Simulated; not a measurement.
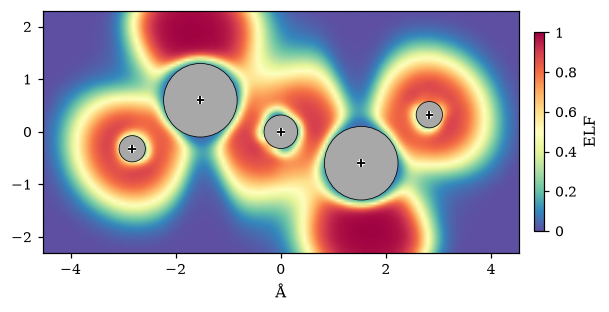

The electron localisation function on a plane through atoms (crosses mark nuclei in the plane; grey discs cover the cores).

The calculation used an electronic-structure code, isolated molecule in a Gaussian basis; Kohn-Sham density functional theory, functional PBE0.

Candidates:
A. F₂NSi₂ (charge +1)
B. FGeH₅SiSn
C. CHCl₂FGe

### Which system is this?

Candidate A: F₂NSi₂ on the molecular plane, which holds F, N and Si. Si–F (1.59 Å): the ELF peaks at about 0.80 in the valence shell of F, 0.6 Å from its nucleus, and is about 0.50 at the midpoint. Si–N (1.64 Å): the ELF peaks at about 0.85 between the atoms; a polar covalent bond.

Timing: 3 timed runs behind this (inputs of 5 to 9 atoms) took 6 to 12 s of wall time each, on 1 to 2 threads of Intel Xeon 6975P-C (Granite Rapids). The hosts were shared, so the times are rough. The program was a development build.
